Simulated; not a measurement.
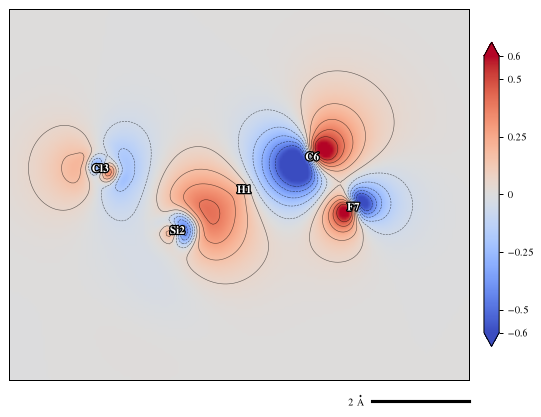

Figure. Cl₃HSi···CH₂F (doublet). The HOMO (α) on the plane of atoms H1, Si2 and Cl3 (values in Å⁻³ᐟ²; the overall sign is arbitrary).

A transition-state structure; geometry: PBE0-D4/def2-TZVP.

Computed with an electronic-structure code, UKS PBE0-D4/def2-TZVPP.

Input file:

```
crystal:
  periodic: [false, false, false]
  atoms:
    - {symbol: H, position_ang: [-0.103840, -0.168913, -0.038438]}
    - {symbol: Si, position_ang: [0.559946, 1.143123, -0.687816]}
    - {symbol: Cl, position_ang: [0.178429, 1.179476, -2.695063]}
    - {symbol: Cl, position_ang: [-0.224363, 2.822919, 0.163913]}
    - {symbol: Cl, position_ang: [2.579706, 1.127439, -0.400102]}
    - {symbol: C, position_ang: [-0.699520, -1.398332, 0.747866]}
    - {symbol: F, position_ang: [-0.348611, -1.156614, 2.017761]}
    - {symbol: H, position_ang: [-0.172805, -2.245283, 0.315341]}
    - {symbol: H, position_ang: [-1.769042, -1.303916, 0.576538]}
basis:
  gaussian: {orbitals: def2-TZVPP}
magnetization: {spin_polarized: true, initial_magnetization: 1}
hamiltonian: {xc: pbe0, dispersion: d4}
output: {orbitals: {seedname: orbitals}}
```

Run with:

```sh
dft run in.yaml --threads 5 --pin off --events-out ev --progress --plain --max-ram 66560MiB --backend cpu
```

> What is the character of this orbital?

By Hirshfeld shares it lies mainly on C6 (about 40 %), Si2 (about 20 %), F7 (about 10 %) and H1 (about 10 %). Its energy is −6.14 eV.

Time and hardware: the PBE0-D4/def2-TZVPP run behind this (9 atoms in its input) took 8 s of wall time on 5 threads of AMD EPYC 7R13. The host was shared, so the time is rough. The program was a development build.
